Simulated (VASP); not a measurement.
# BiP: band edges, masses and strain

The runs below take BiP at its given cell and follow the band edges through several levels. The cell is generated by rule, not measured, and may not be a known phase.

Calculated with VASP 6.6.1; PBE; plane waves and PAW (Bi_d, P), in the first sound run; inputs show where later runs differ.

The structure was built from a prototype and need not be the compound's stable phase.

## (1) Set-up

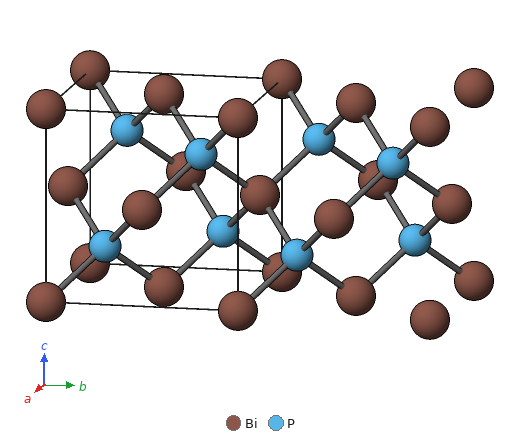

The cell as given, slightly off an axis (bismuth brown, phosphorus blue). 1×2×1 cells are drawn. This picture shows the conventional cell, with its axes. Bonds to atoms that aren't drawn are left out. Some periodic images of atoms are drawn too.

Coordinates:

```
Bi P
1.0
     0.00000    2.97913    2.97913
     2.97913    0.00000    2.97913
     2.97913    2.97913    0.00000
Bi P
1 1
Direct
  0.00000 0.00000 0.00000
  0.25000 0.25000 0.25000
```

## (2) Relaxation of the atoms

The cell is kept as given; the atoms are relaxed first, so that no residual force shifts the band edges.

File INCAR:

```
SYSTEM = BiP
PREC = Accurate
ENCUT = 400
EDIFF = 1E-06
NELM = 100
ISMEAR = 0
SIGMA = 0.02
LREAL = .FALSE.
ALGO = Normal
GGA = PE
NBANDS = 16
LORBIT = 11
LWAVE = .FALSE.
LCHARG = .FALSE.
KPAR = 4
IBRION = 2
NSW = 40
ISIF = 2
EDIFFG = -0.005
```

File POSCAR:

```
BiP
1.0
    0.0000000000      2.9791300000      2.9791300000
    2.9791300000      0.0000000000      2.9791300000
    2.9791300000      2.9791300000      0.0000000000
Bi P
1 1
Direct
    0.0000000000      0.0000000000      0.0000000000
    0.2500000000      0.2500000000      0.2500000000
```

File KPOINTS:

```
Automatic mesh
0
Gamma
8 8 8
0 0 0
```

PAW data sets: Bi_d and P (PBE family, release 64).

On the command line:

```console
mpirun -np 4 vasp_std
```

What it wrote:

```text
[banner, memory and clock lines left out]
running    4 mpi-ranks, on    1 nodes
 distrk:  each k-point on    1 cores,    4 groups
 distr:  one band on    1 cores,    1 groups

 POSCAR found type information on POSCAR BiP
 POSCAR found :  2 types and       2 ions
 LDA part: xc-table for (Slater+PW92), standard interpolation
 POSCAR, INCAR and KPOINTS ok, starting setup
 FFT: planning ... GRIDC
 FFT: planning ... GRID_SOFT
 FFT: planning ... GRID
 WAVECAR not read
 entering main loop
       N       E                     dE             d eps       ncg     rms          rms(c)
DAV:   1     0.138841760777E+03    0.13884E+03   -0.89013E+03   928   0.110E+03
DAV:   2     0.582432454818E+00   -0.13826E+03   -0.13599E+03  1024   0.313E+02
DAV:   3    -0.800973569363E+01   -0.85922E+01   -0.84557E+01  1240   0.839E+01
DAV:   4    -0.820001888674E+01   -0.19028E+00   -0.19026E+00  1128   0.142E+01
DAV:   5    -0.820882142163E+01   -0.88025E-02   -0.88024E-02  1416   0.259E+00    0.476E+00
DAV:   6    -0.780793299508E+01    0.40089E+00   -0.11312E+00  1272   0.581E+00    0.305E+00
DAV:   7    -0.779819465800E+01    0.97383E-02   -0.14544E-01  1200   0.181E+00    0.154E+00
DAV:   8    -0.779536158745E+01    0.28331E-02   -0.12786E-02  1176   0.101E+00    0.251E-01
DAV:   9    -0.779511797570E+01    0.24361E-03   -0.17682E-03  1272   0.330E-01    0.833E-02
DAV:  10    -0.779512184294E+01   -0.38672E-05   -0.40006E-04  1216   0.162E-01    0.261E-02
DAV:  11    -0.779512668945E+01   -0.48465E-05   -0.54640E-05  1360   0.577E-02    0.107E-02
DAV:  12    -0.779512716884E+01   -0.47939E-06   -0.42221E-06  1128   0.176E-02
   1 F= -.77951272E+01 E0= -.77946446E+01  d E =-.779513E+01
 curvature:   0.00 expect dE= 0.000E+00 dE for cont linesearch  0.000E+00
 trial: gam= 0.00000 g(F)=  0.531E-47 g(S)=  0.000E+00 ort = 0.000E+00 (trialstep = 0.100E+01)
 search vector abs. value=  0.100E-09
 reached required accuracy - stopping structural energy minimisation
```

The job ended after 7.2 s (4 MPI ranks of AMD EPYC 7R43, shared host; peak memory 0.5 GiB).

Lines that name or quote the potential files are left out of all logs, and their timing lines are given in words.

OUTCAR, selected parts (step 2):

```text
ion  position               nearest neighbor table
   1  0.000  0.000  0.000-   2 2.58   2 2.58   2 2.58   2 2.58
   2  0.250  0.250  0.250-   1 2.58   1 2.58   1 2.58   1 2.58

  LATTYP: Found a face centered cubic cell.
 ALAT       =     5.9582600000

 Subroutine GETGRP returns: Found 24 space group operations
 (whereof 24 operations were pure point group operations)

The static configuration has the point symmetry T_d .

 Found     29 irreducible k-points:

   k-points           NKPTS =     29   k-points in BZ     NKDIM =     29   number of bands    NBANDS=     16

   dimension x,y,z NGX =    28 NGY =   28 NGZ =   28
   dimension x,y,z NGXF=    56 NGYF=   56 NGZF=   56

   ENCUT  =  400.0 eV  29.40 Ry    5.42 a.u.   6.87  6.87  6.87*2*pi/ulx,y,z

   NELECT =      20.0000    total number of electrons

 k-points in reciprocal lattice and weights: Automatic mesh
   0.00000000  0.00000000  0.00000000       0.002
   0.12500000  0.00000000  0.00000000       0.016
   0.25000000  0.00000000  0.00000000       0.016
   0.37500000  0.00000000  0.00000000       0.016
   0.50000000  0.00000000  0.00000000       0.008
   0.12500000  0.12500000  0.00000000       0.012
   0.25000000  0.12500000  0.00000000       0.047
   0.37500000  0.12500000  0.00000000       0.047
   0.50000000  0.12500000  0.00000000       0.047
[...]
-0.37500000  0.50000000  0.12500000       0.023
  -0.25000000  0.50000000  0.25000000       0.012

 average (electrostatic) potential at core
       1-104.4213       2 -81.9148

 E-fermi :   6.9978

 k-point     1 :       0.0000    0.0000    0.0000
  band No.  band energies     occupation
    ...
      6      -7.8092      2.00000
      7       2.1655      2.00000
      8       4.7724      2.00000
      9       4.7724      2.00000
     10       4.7724      2.00000
     11       7.7292      0.00000
     12       7.7292      0.00000
     13       7.7292      0.00000
     14      11.3594      0.00000
     15      14.4184      0.00000
    ...

 k-point     2 :       0.1250    0.0000    0.0000
  band No.  band energies     occupation
    ...
      6      -7.6437      2.00000
      7       1.2097      2.00000
      8       4.5296      2.00000
      9       4.5296      2.00000
     10       4.9474      2.00000
     11       8.0609      0.00000
     12       8.0609      0.00000
     13       8.0862      0.00000
     14      12.2179      0.00000
     15      13.7649      0.00000
    ...

 k-point     3 :       0.2500    0.0000    0.0000
  band No.  band energies     occupation
    ...
      6      -7.1704      2.00000
      7      -0.4920      2.00000
      8       4.0844      2.00000
      9       4.0844      2.00000
     10       4.7542      2.00000
     11       8.6312      0.00000
     12       8.6312      0.00000
     13       9.3941      0.00000
     14      13.0620      0.00000
     15      13.4792      0.00000
    ...

  Total        6.1442320      6.1442320      6.1442320     -0.0000000      0.0000000     -0.0000000
  in kB      186.1571954    186.1571954    186.1571954     -0.0000000      0.0000000     -0.0000000
  external PRESSURE =     186.1571954 kB  Pullay stress =       0.0000000 kB

  energy-cutoff  :      400.00
  volume of cell :       52.88
      direct lattice vectors                 reciprocal lattice vectors
     0.000000000  2.979130000  2.979130000    -0.167834233  0.167834233  0.167834233
     2.979130000  0.000000000  2.979130000     0.167834233 -0.167834233  0.167834233
     2.979130000  2.979130000  0.000000000     0.167834233  0.167834233 -0.167834233

 POSITION                                       TOTAL-FORCE (eV/Angst)
 -----------------------------------------------------------------------------------
      0.00000      0.00000      0.00000         0.000000      0.000000      0.000000
      1.48957      1.48957      1.48957        -0.000000     -0.000000     -0.000000
 -----------------------------------------------------------------------------------
    total drift:                                0.000000      0.000000      0.000000

  FREE ENERGIE OF THE ION-ELECTRON SYSTEM (eV)
  ---------------------------------------------------
  free  energy   TOTEN  =        -7.7951271688 eV

  energy  without entropy=       -7.7941620677  energy(sigma->0) =       -7.79464462

 reached required accuracy - stopping structural energy minimisation

 total charge
# of ion       s       p       d       tot
------------------------------------------
    1        1.588   1.342   9.983  12.913
    2        1.113   1.435   0.000   2.547
--------------------------------------------------
tot          2.700   2.777   9.983  15.460

[... 3 further parts left out ...]
```

CONTCAR:

```
BiP
   1.00000000000000
     0.0000000000000000    2.9791300000000001    2.9791300000000001
     2.9791300000000001    0.0000000000000000    2.9791300000000001
     2.9791300000000001    2.9791300000000001    0.0000000000000000
  Bi              P
     1     1
Direct
     0.0000000000000000    0.0000000000000000    0.0000000000000000
     0.2500000000000000    0.2500000000000000    0.2500000000000000
```

The k-mesh is coarse for a metal. The run keeps the 24 symmetry operations of its start, so it cannot find a distortion of lower symmetry.

The forces vanish from the start, and no atom moves.

Numbers from this step:

- SCF cycles: 12
- electrons: 20
- bands: 16
- irreducible k-points: 29
- symmetry operations: 24
- free energy (TOTEN): -7.795 eV
- energy at zero smearing: -7.795 eV
- Fermi energy: 6.998 eV
- pressure: 18.62 GPa
- metallic: yes

## (3) Bands on a dense mesh

A dense even mesh and a path are solved together, since either alone can miss a band edge.

Changes to INCAR since step 2:

```diff
@@ -10,3 +10,3 @@
 GGA = PE
-NBANDS = 16
+NBANDS = 22
 LORBIT = 11
@@ -15,5 +15,2 @@
 KPAR = 4
-IBRION = 2
-NSW = 40
 ISIF = 2
-EDIFFG = -0.005
```

POSCAR is that of step 2.

File KPOINTS:

```
Automatic mesh
0
Gamma
12 12 12
0 0 0
```

File KPOINTS_OPT:

```
Line mode
24
Line-mode
Reciprocal
  0.00000000   0.00000000   0.00000000 GAMMA
  0.50000000   0.00000000   0.50000000 X

  0.50000000   0.00000000   0.50000000 X
  0.50000000   0.25000000   0.75000000 W

  0.50000000   0.25000000   0.75000000 W
  0.37500000   0.37500000   0.75000000 K

  0.37500000   0.37500000   0.75000000 K
  0.00000000   0.00000000   0.00000000 GAMMA

  0.00000000   0.00000000   0.00000000 GAMMA
  0.50000000   0.50000000   0.50000000 L

  0.50000000   0.50000000   0.50000000 L
  0.62500000   0.25000000   0.62500000 U

  0.62500000   0.25000000   0.62500000 U
  0.50000000   0.25000000   0.75000000 W

  0.50000000   0.25000000   0.75000000 W
  0.50000000   0.50000000   0.50000000 L

  0.50000000   0.50000000   0.50000000 L
  0.37500000   0.37500000   0.75000000 K

  0.62500000   0.25000000   0.62500000 U
  0.50000000   0.00000000   0.50000000 X
```

On the command line:

```console
mpirun -np 4 vasp_std
```

What it wrote:

```text
[... set-up lines as in an earlier step ...]
 entering main loop
       N       E                     dE             d eps       ncg     rms          rms(c)
DAV:   1     0.155239406328E+03    0.15524E+03   -0.82645E+03  3224   0.806E+02
DAV:   2     0.450071988925E+01   -0.15074E+03   -0.14400E+03  3344   0.269E+02
DAV:   3    -0.788276135514E+01   -0.12383E+02   -0.12286E+02  3844   0.762E+01
DAV:   4    -0.820835113377E+01   -0.32559E+00   -0.32540E+00  3858   0.131E+01
DAV:   5    -0.822106590649E+01   -0.12715E-01   -0.12714E-01  4452   0.243E+00    0.477E+00
DAV:   6    -0.785246960436E+01    0.36860E+00   -0.80745E-01  5008   0.413E+00    0.310E+00
DAV:   7    -0.784180848590E+01    0.10661E-01   -0.11043E-01  3918   0.128E+00    0.151E+00
DAV:   8    -0.783889752165E+01    0.29110E-02   -0.93477E-03  4162   0.660E-01    0.291E-01
DAV:   9    -0.783873587520E+01    0.16165E-03   -0.12895E-03  4482   0.230E-01    0.845E-02
DAV:  10    -0.783873045653E+01    0.54187E-05   -0.23956E-04  4332   0.100E-01    0.263E-02
DAV:  11    -0.783873457569E+01   -0.41192E-05   -0.28771E-05  4264   0.293E-02    0.111E-02
DAV:  12    -0.783873502563E+01   -0.44994E-06   -0.34189E-06  4002   0.156E-02
   1 F= -.78387350E+01 E0= -.78386586E+01  d E =-.152780E-03
 Start KPOINTS_OPT (optional k-point list driver)
k-point batch [1-72\240]
       N       E                     dE             ncg
DAV:   1     0.371618618652E+03   -0.36531E+05     3206
DAV:   2    -0.104231971209E+05   -0.10795E+05     3356
DAV:   3    -0.113052967375E+05   -0.88210E+03     3990
DAV:   4    -0.113277727666E+05   -0.22476E+02     3952
DAV:   5    -0.113286418269E+05   -0.86906E+00     4534
DAV:   6    -0.113286621338E+05   -0.20307E-01     4234
DAV:   7    -0.113286625827E+05   -0.44885E-03     4606
DAV:   8    -0.113286625875E+05   -0.47893E-05     3212
DAV:   9    -0.113286625880E+05   -0.48912E-06     2688
[...]
k-point batch [217-240\240]
       N       E                     dE             ncg
DAV:   1     0.270683252537E+05   -0.14471E+05     1076
DAV:   2     0.234957527614E+05   -0.35726E+04     1130
DAV:   3     0.232107741665E+05   -0.28498E+03     1314
DAV:   4     0.232032518113E+05   -0.75224E+01     1318
DAV:   5     0.232029761326E+05   -0.27568E+00     1544
DAV:   6     0.232029694638E+05   -0.66687E-02     1412
DAV:   7     0.232029693552E+05   -0.10859E-03     1552
DAV:   8     0.232029693544E+05   -0.87100E-06     1032
```

The job ended after 60 s (4 MPI ranks; peak memory 0.75 GiB).

From OUTCAR (step 3):

```text
The static configuration has the point symmetry T_d .

 Found     72 irreducible k-points:

   k-points           NKPTS =     72   k-points in BZ     NKDIM =     72   number of bands    NBANDS=     22

   NELECT =      20.0000    total number of electrons

 E-fermi :   7.0324

 k-point     1 :       0.0000    0.0000    0.0000
  band No.  band energies     occupation
    ...
      6      -7.8225      2.00000
      7       2.1425      2.00000
      8       4.7473      2.00000
      9       4.7473      2.00000
     10       4.7473      2.00000
     11       7.7205      0.00000
     12       7.7205      0.00000
     13       7.7205      0.00000
     14      11.3537      0.00000
     15      14.4056      0.00000
    ...

 k-point     2 :       0.0833    0.0000    0.0000
  band No.  band energies     occupation
    ...
      6      -7.7486      2.00000
      7       1.6661      2.00000
      8       4.6306      2.00000
      9       4.6306      2.00000
     10       4.8765      2.00000
     11       7.8549      0.00000
     12       7.8799      0.00000
     13       7.8799      0.00000
     14      11.7752      0.00000
     15      14.0115      0.00000
    ...

  Total        6.0201149      6.0201149      6.0201149      0.0000000      0.0000000     -0.0000000
  in kB      182.3967118    182.3967118    182.3967118      0.0000000      0.0000000     -0.0000000
  external PRESSURE =     182.3967118 kB  Pullay stress =       0.0000000 kB

 POSITION                                       TOTAL-FORCE (eV/Angst)
 -----------------------------------------------------------------------------------
      0.00000      0.00000      0.00000        -0.000000     -0.000000     -0.000000
      1.48957      1.48957      1.48957         0.000000      0.000000      0.000000
 -----------------------------------------------------------------------------------
    total drift:                                0.000000      0.000000      0.000000

  FREE ENERGIE OF THE ION-ELECTRON SYSTEM (eV)
  ---------------------------------------------------
  free  energy   TOTEN  =        -7.8387350256 eV

  energy  without entropy=       -7.8385822460  energy(sigma->0) =       -7.83865864

 total charge
# of ion       s       p       d       tot
------------------------------------------
    1        1.579   1.354   9.983  12.916
    2        1.121   1.422   0.000   2.543
--------------------------------------------------
tot          2.700   2.776   9.983  15.459

[... 6 parts as in an earlier step ...]

[... 6 further parts left out ...]
```

Numbers from this step:

```yaml
bands: 22
irreducible_k_points: 72
free_energy_toten: -7.839 eV
energy_at_zero_smearing: -7.839 eV
fermi_energy: 7.032 eV
pressure: 18.24 GPa
```

Electronic bands along the path, in eV, zero at the Fermi level; # counts the bands kept:

```
    point      #1     #2     #3     #4     #5    #6    #7    #8
        Γ   -4.89  -2.28  -2.28  -2.28   0.69  0.69  0.69  4.32
        X  -11.06  -4.76  -4.76  -0.99  -0.88  6.07  6.07  6.44
        W  -11.00  -5.35  -5.22   0.67   2.12  2.19  3.55  7.09
        K  -10.77  -5.63  -4.39  -0.76   1.40  4.46  4.48  5.36
        Γ   -4.89  -2.28  -2.28  -2.28   0.69  0.69  0.69  4.32
        L   -9.80  -3.43  -3.43  -2.69   1.93  1.93  4.75  6.35
        U  -10.77  -5.63  -4.39  -0.76   1.40  4.46  4.48  5.36
        W  -11.00  -5.35  -5.22   0.67   2.12  2.19  3.55  7.09
        L   -9.80  -3.43  -3.43  -2.69   1.93  1.93  4.75  6.35
        K  -10.77  -5.63  -4.39  -0.76   1.40  4.46  4.48  5.36
jump to U  -10.77  -5.63  -4.39  -0.76   1.40  4.46  4.48  5.36
        X  -11.06  -4.76  -4.76  -0.99  -0.88  6.07  6.07  6.44
```

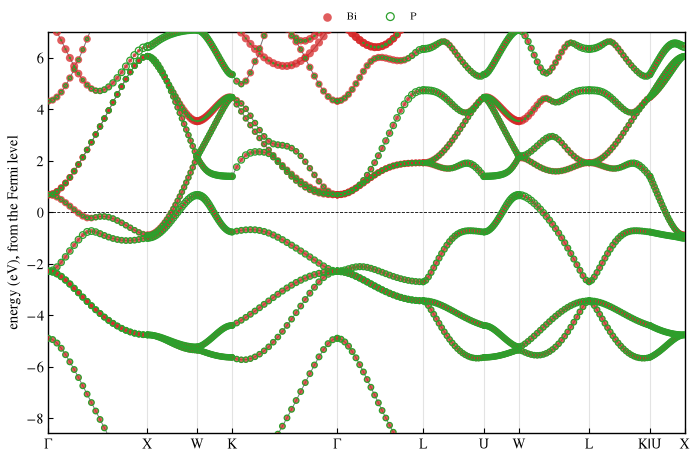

Electronic bands along the path; dots are coloured as in the legend, and their area grows with the weight.

Of the bands kept, 2 cross the Fermi level on this path.

[end of part 1 of 2]

[Lines on the potential files, build, host, timing and source positions are cut from VASP's logs without a mark.]

[Logs are printed without paths, hosts, clocks, repeated set-up lines and the standing remarks that a program may print on its own settings, such as how far it seeks lower states.]

[Hosts, paths, dates, database ids (printed as entryN), source tags and the programs' standing remarks are cut or masked in the printed files.]

[In band tables of VASP the shares of atoms and orbitals are scaled to a sum of 1 inside the atoms' spheres.]
